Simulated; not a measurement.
```sh
dft run in.yaml --threads 2 --pin off --events-out ev --progress --plain --max-ram 4352MiB
```

```yaml
crystal:
  periodic: [false, false, false]
  atoms:
    - {symbol: Li, position_ang: [-0.771258, 2.508674, -0.261917]}
    - {symbol: N, position_ang: [0.262619, 1.258374, -0.980870]}
    - {symbol: Si, position_ang: [-0.121773, 0.076476, 0.120129]}
    - {symbol: C, position_ang: [0.208658, -1.545087, 0.509177]}
    - {symbol: H, position_ang: [0.910161, 1.064319, -1.728978]}
    - {symbol: H, position_ang: [-1.098910, 0.809426, 1.027010]}
    - {symbol: H, position_ang: [0.884502, -2.177122, -0.053357]}
    - {symbol: H, position_ang: [-0.273998, -1.995060, 1.368817]}
basis:
  gaussian: {orbitals: def2-TZVPP}
hamiltonian: {xc: r2scan, dispersion: d4}
```

What structure does this define?

Formula CH4LiNSi. The point group is Cs. All atoms lie on one plane. Coordination, clear cases only: 1 N trigonal planar; 1 C trigonal planar.

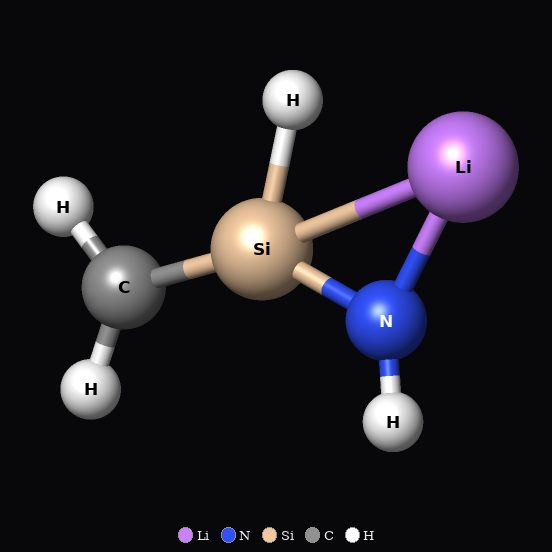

Run time: the r2SCAN-D4/def2-TZVPP run behind this (8 atoms in its input) took 4.9 s of wall time on 2 threads of Arm Neoverse V1. The host was shared, and the program was a development build.
